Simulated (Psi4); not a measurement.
# CH2NOSn (SMILES O=C=[N][SnH2]) at UHSE06/def2-SVP (core potential)

What is the energy change on altering one bond length of CH2NOSn at UHSE06/def2-SVP (core potential)? 

The calculation is run with Psi4 1.11.

2 further runs of the same task are left out: 2 set aside as unsound or not needed.

## Step 1: Starting point

CH2NOSn: 6 atoms, total charge 0, spin state doublet. SMILES: `O=C=[N][SnH2]`. The coordinates come from a PBE0-D4/def2-TZVP relaxation.

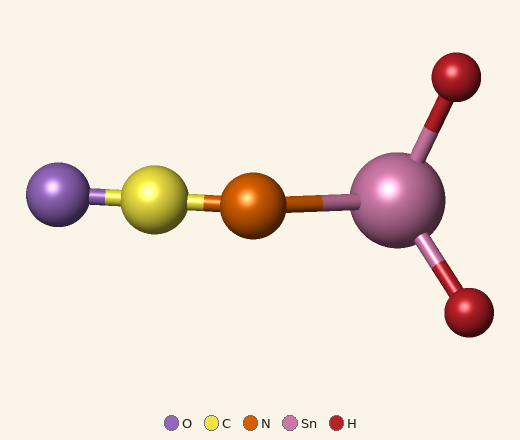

Viewed from a chosen angle; oxygen purple, carbon yellow, nitrogen orange, tin pink, hydrogen red.

## Step 2: Energy and forces at UHSE06/def2-SVP (core potential)

The input, calc.dat:

```
memory 2200 MB

molecule {
  0 2
  O      1.570300    -2.129800     1.227400
  C      1.069400    -1.201300     0.724700
  N      0.608600    -0.217300     0.215700
  Sn    -1.068500     0.526400    -0.649600
  H     -0.474600     1.299100    -2.067100
  H     -1.663100     1.659000     0.502600
  symmetry c1
}

set globals {
  reference uks
  puream true
  e_convergence 1e-09
  d_convergence 1e-08
  scf_type pk
  dft_radial_points 99
  dft_spherical_points 590
  maxiter 100
}

energy_value, wavefunction = gradient("hse06/def2-SVP", return_wfn=True)
oeprop(wavefunction, "WIBERG_LOWDIN_INDICES", "MULLIKEN_CHARGES", "QUADRUPOLE", title="HSE06")
```

Started as:

```console
psi4 -i calc.dat -o calc.out -n 1
```

calc.out:

```text
[...]
    !!!  WARNING: ECP capability is in beta. Please check occupations closely.  !!!
[...]
  Running in c1 symmetry.
[...]
  Nuclear repulsion =  157.383906890994950
[...]
  Multiplicity = 2
[...]
  Nalpha       = 23
  Nbeta        = 22
[...]
    Number of basis functions: 78
[...]
   @UKS iter   1:  -383.01713866252567   -1.28435e+00   9.44106e-03 DIIS/ADIIS
[...]
   @UKS iter  15:  -383.25783138341319   -3.01270e-12   3.08412e-09 DIIS
[...]
   @S^2 Observed:                7.517612035E-01
[...]
    Orbital Energies [Eh]
    ---------------------
    Alpha Occupied:
       1A    -19.229813     2A    -14.386256     3A    -10.341782
       4A     -5.159030     5A     -3.493866     6A     -3.491576
       7A     -3.488105     8A     -1.095356     9A     -1.063641
      10A     -1.056613    11A     -1.055913    12A     -1.052715
      13A     -1.052120    14A     -0.917171    15A     -0.571954
      16A     -0.492606    17A     -0.455693    18A     -0.453149
      19A     -0.423700    20A     -0.354530    21A     -0.313174
      22A     -0.286160    23A     -0.226631
    Alpha Virtual:
      24A     -0.032972    25A      0.010367    26A      0.014040
[...]
  @UKS Final Energy:  -383.25783138341319
   => Energetics <=
    Nuclear Repulsion Energy =            157.3839068909949503
    One-Electron Energy =                -918.7348273758619825
    Two-Electron Energy =                 408.8516149446917325
    DFT Exchange-Correlation Energy =     -30.7585258432378623
    Empirical Dispersion Energy =           0.0000000000000000
    VV10 Nonlocal Energy =                  0.0000000000000000
    Total Energy =                       -383.2578313834131905
[...]
  -Total Gradient:
     Atom            X                  Y                   Z
    ------   -----------------  -----------------  -----------------
       1       -0.002183903736     0.004123506288    -0.002224908944
       2       -0.004956404256     0.006070087089    -0.003906545761
       3        0.000651690427    -0.005682537950     0.002240915650
       4        0.006014459898    -0.001439454222     0.003296993721
       5       -0.000560865792    -0.001287409363     0.002048994870
       6        0.001015349454    -0.001782048237    -0.001461103032
[...]
 Multipole Moments:
 ------------------------------------------------------------------------------------
     Multipole            Electronic (a.u.)      Nuclear  (a.u.)        Total (a.u.)
 ------------------------------------------------------------------------------------
 L = 1.  Multiply by 2.5417464519 to convert [e a0] to [Debye]
 Dipole X            :        -39.9395955           38.9273594           -1.0122361
 Dipole Y            :         29.3405843          -28.7790784            0.5615059
 Dipole Z            :        -25.2049960           24.6250062           -0.5799898
 Magnitude           :                                                    1.2947196
 L = 2.  Multiply by 1.3450342976 to convert [e a0^2] to [Debye ang]
 Quadrupole XX       :       -270.8707009          237.7997013          -33.0709996
 Quadrupole XY       :        212.0426056         -209.6592817            2.3833238
[...]
  Mulliken Charges: (a.u.)
   Center  Symbol    Alpha    Beta     Spin     Total
       1     O     4.10084  4.06710  0.03375 -0.16794
       2     C     2.92189  2.91251  0.00938  0.16559
       3     N     3.70748  3.66404  0.04344 -0.37152
       4    SN    11.10198 10.38631  0.71567  0.51171
       5     H     0.58318  0.48535  0.09784 -0.06853
       6     H     0.58462  0.48470  0.09993 -0.06932
   Total alpha = 23.00000, Total beta = 22.00000, Total charge =  0.00000
  Wiberg Bond Indices using Orthogonal Lowdin Orbitals:
[...]
```

Wall time 34 s (1 thread of AMD EPYC 9R45 (Zen 5), shared host); peak memory 0.92 GiB.

## Step 3: The distorted shape at the same level

The input, calc.inp:

```
memory 2200 mb

molecule m {
  0 2
  O      1.392116    -2.361628     1.652683
  C      0.891216    -1.433128     1.149983
  N      0.430416    -0.449128     0.640983
  Sn    -1.246684     0.294572    -0.224317
  H     -0.474600     1.299100    -2.067100
  H     -1.841284     1.427172     0.927883
  symmetry c1
  no_reorient
  no_com
}

set basis def2-SVP
set reference uks
set puream true
set e_convergence 1e-09
set d_convergence 1e-08
set scf_type pk
set dft_radial_points 99
set dft_spherical_points 590
set maxiter 100

energy_value, wavefunction = gradient("hse06", return_wfn=True)
oeprop(wavefunction, "MULLIKEN_CHARGES", "DIPOLE", "MAYER_INDICES", title="HSE06")
```

Started as:

```console
psi4 -i calc.inp -o calc.out -n 1
```

calc.out:

```text
[...]
    !!!  WARNING: ECP capability is in beta. Please check occupations closely.  !!!
[...]
  Running in c1 symmetry.
[...]
  Nuclear repulsion =  155.524930531524518
[...]
  Multiplicity = 2
[...]
  Nalpha       = 23
  Nbeta        = 22
[...]
    Number of basis functions: 78
[...]
   @UKS iter   1:  -382.95411031329922   -1.33533e+00   9.91193e-03 ADIIS/DIIS
[...]
   @UKS iter  18:  -383.22733280276503    5.11591e-13   3.08277e-09 DIIS
[...]
   @S^2 Observed:                7.648145161E-01
[...]
    Orbital Energies [Eh]
    ---------------------
    Alpha Occupied:
       1A    -19.235087     2A    -14.391758     3A    -10.347444
       4A     -5.166881     5A     -3.501939     6A     -3.499055
       7A     -3.495465     8A     -1.100360     9A     -1.069874
      10A     -1.064051    11A     -1.061696    12A     -1.059868
      13A     -1.058286    14A     -0.922910    15A     -0.568849
      16A     -0.496163    17A     -0.459888    18A     -0.457591
      19A     -0.418676    20A     -0.332513    21A     -0.316371
      22A     -0.289044    23A     -0.234139
    Alpha Virtual:
      24A     -0.067134    25A     -0.031023    26A      0.010262
[...]
  @UKS Final Energy:  -383.22733280276503
   => Energetics <=
    Nuclear Repulsion Energy =            155.5249305315245181
    One-Electron Energy =                -914.8284284738206225
    Two-Electron Energy =                 406.7847833052089754
    DFT Exchange-Correlation Energy =     -30.7086181656779189
    Empirical Dispersion Energy =           0.0000000000000000
    VV10 Nonlocal Energy =                  0.0000000000000000
    Total Energy =                       -383.2273328027650336
[...]
  -Total Gradient:
     Atom            X                  Y                   Z
    ------   -----------------  -----------------  -----------------
       1       -0.001189209646     0.003262057429    -0.001607198451
       2       -0.007425338781     0.008146209417    -0.004720392935
       3        0.002201804457    -0.008024541632     0.000811150421
       4       -0.009008342777    -0.016967174994     0.046219663331
       5        0.015036663775     0.018597909660    -0.035873699951
       6        0.000373911786    -0.005006135885    -0.004827362622
[...]
 Multipole Moments:
 ------------------------------------------------------------------------------------
     Multipole            Electronic (a.u.)      Nuclear  (a.u.)        Total (a.u.)
 ------------------------------------------------------------------------------------
 L = 1.  Multiply by 2.5417464519 to convert [e a0] to [Debye]
 Dipole X            :         18.2885821          -19.3617484           -1.0731662
 Dipole Y            :         40.8823536          -40.4946237            0.3877299
 Dipole Z            :        -35.2677093           35.0242823           -0.2434271
 Magnitude           :                                                    1.1667378
[...]
  Mulliken Charges: (a.u.)
   Center  Symbol    Alpha    Beta     Spin     Total
       1     O     4.09787  4.06564  0.03223 -0.16351
       2     C     2.91928  2.91284  0.00644  0.16788
       3     N     3.70845  3.66463  0.04383 -0.37308
       4    SN    10.98036 10.48452  0.49584  0.53512
       5     H     0.70144  0.38914  0.31231 -0.09058
       6     H     0.59260  0.48324  0.10936 -0.07583
   Total alpha = 23.00000, Total beta = 22.00000, Total charge =  0.00000
  Mayer Bond Indices:
[...]
```

It took 39 s on 1 thread of AMD EPYC 9R45 (Zen 5), shared host; peak memory 0.89 GiB.

## Step 4: Outcome

Level: UHSE06/def2-SVP (core potential).

```
                                                          quantity          value
                                         first shape: total energy  -383.25783 Eh
                                        first shape: dipole moment         3.29 D
                   first shape: HOMO energy (highest over α and β)       -6.17 eV
                    first shape: LUMO energy (lowest over α and β)       -4.10 eV
                                                 first shape: ⟨S²⟩          0.752
                             first shape: largest force on an atom     0.450 eV/Å
                                     distorted shape: total energy  -383.22733 Eh
                                    distorted shape: dipole moment         2.97 D
               distorted shape: HOMO energy (highest over α and β)       -6.37 eV
                distorted shape: LUMO energy (lowest over α and β)       -4.43 eV
                                             distorted shape: ⟨S²⟩          0.765
                         distorted shape: largest force on an atom     2.574 eV/Å
energy change with the Sn4–H5 bond stretched from 1.720 to 2.236 Å       0.830 eV
```

**Reading.** With the Sn4–H5 bond stretched from 1.720 to 2.236 Å the energy rises by 0.83 eV (80.1 kJ/mol). The first shape isn't relaxed at this level, so the change isn't measured from a minimum. The largest force (first shape) is 0.45 eV/Å: the shape isn't a stationary point for this species at this level. Mulliken charges (distorted shape) run from -0.37 on N3 to +0.54 on Sn4; they depend strongly on the basis.
